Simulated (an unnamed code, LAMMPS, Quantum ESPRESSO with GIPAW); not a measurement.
# Si11B4O28: predicting 17O, 11B and 29Si parameters site by site

The model is an amorphous boron-doped silica of 43 atoms, Si11B4O28, relaxed by DFT.

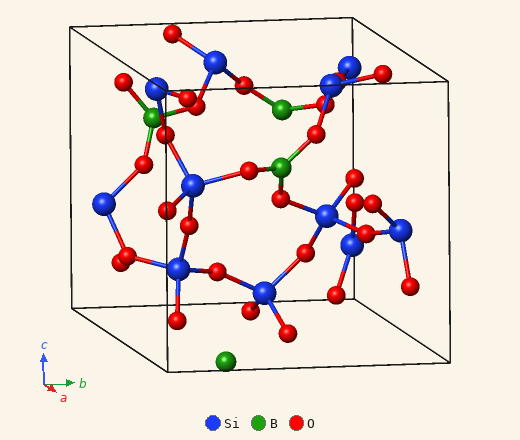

The relaxed model (silicon blue, boron green, oxygen red). Bonds to atoms that aren't drawn are left out.

| atom | surroundings | further | mean bond (Å) | bridge angle (°) |
| --- | --- | --- | --- | --- |
| Si1 | Q4 | next 1 B, 3 Si | 1.644 | 141 |
| Si2 | Q4 | next 1 B, 3 Si | 1.633 | 132 |
| Si3 | Q4 | next 2 B, 2 Si | 1.634 | 147 |
| Si4 | Q4 | next 4 Si | 1.631 | 141 |
| Si5 | Q4 | next 1 B, 3 Si | 1.627 | 132 |
| Si6 | Q4 | next 4 Si | 1.621 | 153 |
| Si7 | Q4 | next 3 B, 1 Si | 1.631 | 145 |
| Si8 | Q4 | next 1 B, 3 Si | 1.636 | 145 |
| Si9 | Q4 | next 1 B, 3 Si | 1.645 | 142 |
| Si10 | Q4 | next 1 B, 3 Si | 1.639 | 145 |
| Si11 | Q4 | next 1 B, 3 Si | 1.635 | 135 |
| B12 | B[3] | next 3 Si | 1.378 | 133 |
| B13 | B[3] | next 3 Si | 1.375 | 138 |
| B14 | B[3] | next 3 Si | 1.370 | 139 |
| B15 | B[3] | next 3 Si | 1.374 | 143 |
| O16 | bridging Si-O-Si | - | 1.613 | 152 |
| O17 | bridging B-O-Si | - | 1.517 | 130 |
| O18 | bridging Si-O-Si | - | 1.618 | 132 |
| O19 | bridging Si-O-Si | - | 1.634 | 129 |
| O20 | bridging B-O-Si | - | 1.508 | 136 |
| O21 | bridging Si-O-Si | - | 1.653 | 136 |
| O22 | bridging B-O-Si | - | 1.508 | 126 |
| O23 | bridging Si-O-Si | - | 1.637 | 149 |
| O24 | bridging B-O-Si | - | 1.504 | 137 |
| O25 | bridging Si-O-Si | - | 1.641 | 128 |
| O26 | bridging B-O-Si | - | 1.509 | 144 |
| O27 | bridging Si-O-Si | - | 1.637 | 142 |
| O28 | bridging B-O-Si | - | 1.501 | 143 |
| O29 | bridging Si-O-Si | - | 1.634 | 134 |
| O30 | bridging Si-O-Si | - | 1.620 | 170 |
| O31 | bridging B-O-Si | - | 1.508 | 124 |
| O32 | bridging B-O-Si | - | 1.492 | 146 |
| O33 | bridging Si-O-Si | - | 1.637 | 122 |
| O34 | bridging Si-O-Si | - | 1.638 | 127 |
| O35 | bridging Si-O-Si | - | 1.625 | 162 |
| O36 | bridging B-O-Si | - | 1.502 | 134 |
| O37 | bridging B-O-Si | - | 1.511 | 143 |
| O38 | bridging Si-O-Si | - | 1.634 | 147 |
| O39 | bridging Si-O-Si | - | 1.634 | 167 |
| O40 | bridging Si-O-Si | - | 1.657 | 132 |
| O41 | bridging B-O-Si | - | 1.495 | 147 |
| O42 | bridging B-O-Si | - | 1.497 | 149 |
| O43 | bridging Si-O-Si | - | 1.632 | 157 |

Estimate the calculated NMR parameters of the sites listed (PBE; shieldings by GIPAW, field gradients by a separate PAW run).

Reference lines, from the same functional and files: 17O: δ = (263.5 − σ) / 1.182, zero at liquid water, fitted to 7 measured sites in Al2O3, Li2SO4·H2O, MgO, Na2Si2O5 and SiO2, with a scatter of 5.0 ppm (standard error over the points kept); 11B: δ = (94.1 − σ) / 0.982, zero at BF3·OEt2, fitted to 4 measured sites in BN, Ca(BH4)2, CaB2Si2O8 and Na2Al2B2O7, with a scatter of 0.19 ppm (standard error over the points kept); 29Si: δ = (307.6 − σ) / 1.246, zero at TMS, fitted to 11 measured sites in Al2Si2O5(OH)4, Al2SiO5, BaSiO3, Li2Si2O5, LiAlSi2O6, Mg3Si4O10(OH)2, Na2Si2O5, SiO2 and SrLi2SiO4 and others, with a scatter of 1.4 ppm (standard error over the points kept). Those crystals were relaxed in atoms and cell by the unnamed code on the PAW set used for this model (soft_1). The σ that goes into the lines is σ_iso plus the shape term of a spherical sample, 6.9 ppm here. NaBH4 (an ordered model of a disordered phase, 8 ppm off the line) was left out of the boron fit. The silicon line rests on four-coordinate oxides alone. Of the shifts, some of 29Si (fitted from -108.5 to -68 ppm) lie beyond the fitted range, where the error can exceed the scatter.

σ_iso holds no macroscopic shape term. C_Q is for 17O and 11B.

| atom | σ_iso (ppm) | span (ppm) | δ_iso (ppm) | C_Q (MHz) | η_Q |
| --- | --- | --- | --- | --- | --- |
| Si1 | 432.4 | 24.8 | -105.6 | - | - |
| Si2 | 418.6 | 13.8 | -94.6 | - | - |
| Si3 | 435.0 | 12.9 | -107.7 | - | - |
| Si4 | 429.1 | 16.8 | -103.0 | - | - |
| Si5 | 420.1 | 18.9 | -95.8 | - | - |
| Si6 | 441.9 | 17.4 | -113.3 | - | - |
| Si7 | 439.1 | 28.9 | -111.0 | - | - |
| Si8 | 435.6 | 34.7 | -108.3 | - | - |
| Si9 | 429.3 | 23.0 | -103.2 | - | - |
| Si10 | 437.9 | 14.6 | -110.1 | - | - |
| Si11 | 424.0 | 14.7 | -98.9 | - | - |
| B12 | 73.9 | 11.1 | 13.6 | 2.53 | 0.07 |
| B13 | 75.5 | 14.5 | 11.9 | 2.53 | 0.11 |
| B14 | 76.3 | 6.7 | 11.1 | 2.37 | 0.13 |
| B15 | 77.3 | 8.0 | 10.1 | 2.32 | 0.09 |
| O16 | 213.3 | - | 36.7 | -6.36 | 0.15 |
| O17 | 179.2 | - | 65.6 | -6.68 | 0.62 |
| O18 | 196.6 | - | 50.8 | -5.36 | 0.24 |
| O19 | 195.2 | - | 52.0 | -5.34 | 0.37 |
| O20 | 174.7 | - | 69.3 | -6.12 | 0.31 |
| O21 | 197.0 | - | 50.5 | -6.70 | 0.36 |
| O22 | 157.8 | - | 83.6 | -5.70 | 0.37 |
| O23 | 208.4 | - | 40.8 | -6.86 | 0.10 |
| O24 | 167.2 | - | 75.7 | -6.18 | 0.27 |
| O25 | 191.1 | - | 55.5 | -5.63 | 0.32 |
| O26 | 184.5 | - | 61.1 | -6.84 | 0.36 |
| O27 | 210.0 | - | 39.5 | -6.71 | 0.22 |
| O28 | 167.7 | - | 75.3 | -6.67 | 0.54 |
| O29 | 196.2 | - | 51.1 | -5.95 | 0.28 |
| O30 | 201.2 | - | 46.9 | -6.99 | 0.16 |
| O31 | 160.4 | - | 81.5 | -5.46 | 0.50 |
| O32 | 184.2 | - | 61.3 | -6.55 | 0.35 |
| O33 | 190.5 | - | 55.9 | -5.50 | 0.54 |
| O34 | 195.6 | - | 51.7 | -5.72 | 0.27 |
| O35 | 216.5 | - | 34.0 | -6.85 | 0.09 |
| O36 | 176.4 | - | 67.9 | -5.96 | 0.52 |
| O37 | 179.1 | - | 65.6 | -6.91 | 0.59 |
| O38 | 208.9 | - | 40.4 | -6.79 | 0.05 |
| O39 | 197.4 | - | 50.1 | -7.19 | 0.13 |
| O40 | 192.6 | - | 54.2 | -6.46 | 0.36 |
| O41 | 191.3 | - | 55.3 | -6.91 | 0.64 |
| O42 | 182.8 | - | 62.5 | -6.85 | 0.44 |
| O43 | 207.0 | - | 42.0 | -6.80 | 0.11 |

Over the 11 sites of class Q4, δ_iso falls with the mean bridging angle, by 0.92 ppm for each degree (correlation -0.95). The shares of structural units belong to this one small cell, cooled at 100 K/ps, and are not those of a real glass; strain and the lack of motion tend to raise C_Q of tetrahedral and modifier sites. In tests on four oxide crystals this set-up gave field gradients 4 to 9 % above those of a second PAW code at oxygen, and 6 % below at Al in corundum. The response used a single k-point, (¼, ¼, ¼). In tests on three oxide cells of about 25 atoms that left errors of 1 to 3.5 ppm on Si and Al, under 1 ppm on B, Li and H and 5 to 12 ppm on O (r.m.s., against a shifted 2×2×2 mesh); other nuclei were not tested. Spans missed by up to 10 ppm on Si and Al and by tens of ppm on O, so none are given for anions.

Measured cost of this study's runs, whether or not they are used above (PBE, Si11B4O28, 43 atoms), on shared hosts:

| program | run | k-mesh | cutoff | hardware | wall time |
| --- | --- | --- | --- | --- | --- |
| unnamed code | SCF and fields at the nuclei | 2×2×2 | 420 eV | 5 threads of Intel Xeon at 2.30GHz | 20 s |

Each time is that of one step. Some steps read the files of earlier runs, which need not all be listed here.

[Hosts, paths, dates, database ids (printed as entryN), source tags and the programs' standing remarks are cut or masked in the printed files.]

[Where a shifted k mesh is named, it is that of the shielding runs; field gradients and relaxations by the unnamed code can have run on the unshifted mesh.]

[This study's Quantum ESPRESSO runs used a patched development version (8.0dev).]
